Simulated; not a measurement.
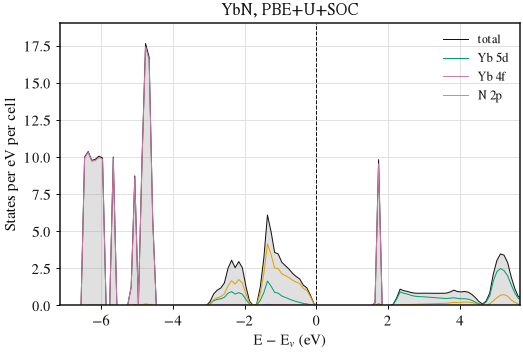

Density of states. Energies are counted from the top of the valence band. The partial curves are projected on Löwdin-orthogonalised atomic shells.

System: YbN, space group F-43m, 2 atoms in the cell, zincblende type.

```yaml
crystal:
  lattice:
    - [0.00000, 2.58118, 2.58118]
    - [2.58118, 0.00000, 2.58118]
    - [2.58118, 2.58118, 0.00000]
  atoms:
    - { symbol: Yb, position: [0.00000, 0.00000, 0.00000] }
    - { symbol: N, position: [0.25000, 0.25000, 0.25000] }
```

Method: DFT PBE+U, spin-orbit coupling, plane waves, PAW, Ueff = 6 eV on Yb f, 8×8×8 k mesh.

Q: Metal or insulator, going by the density of states?

A: There is a gap; over the k points computed it is 1.68 eV.

Q: Where is the tallest peak in the window, and which states make it?

A: The tallest peak in the window is at −4.8 eV; by projected weight it is Yb 4f almost alone.

Q: Where is the centre of the Yb 4f band?

A: Over the range shown, the centre of the Yb 4f weight lies 5.0 eV below the valence-band top, and about 95 % of the shell is filled.

Q: What is the character of the states on either side of the gap?

A: By projected weight, the top eV of the valence band is N 2p (80 %) and Yb 5d (15 %); the bottom eV of the conduction band is Yb 4f (70 %) and Yb 5d (25 %). The gap is of charge-transfer type, from anion p to metal f states.

Q: How wide is the upper valence band?

A: The upper group of valence states starts about 3.0 eV under the valence-band top, with a gap beneath it; it holds about 6 electrons a cell.

The run is magnetic, with a net spin moment of 0.3 μB a cell, so time reversal doesn't pair the spinor levels. The structure was built from a prototype or by substitution, so it need not be a known phase.

Cost: the PBE+U single point with spin-orbit coupling behind this (2 atoms in its input) took 22 s (wall time) on 2 threads of Arm Neoverse V2, with a peak memory of 0.7 GiB. Command: `dft run input.yaml --threads 2 --pin off --max-ram 2662MiB --backend cpu --events-out ev --progress --plain --runs-dir out`. The host was shared, and the program was a development build.
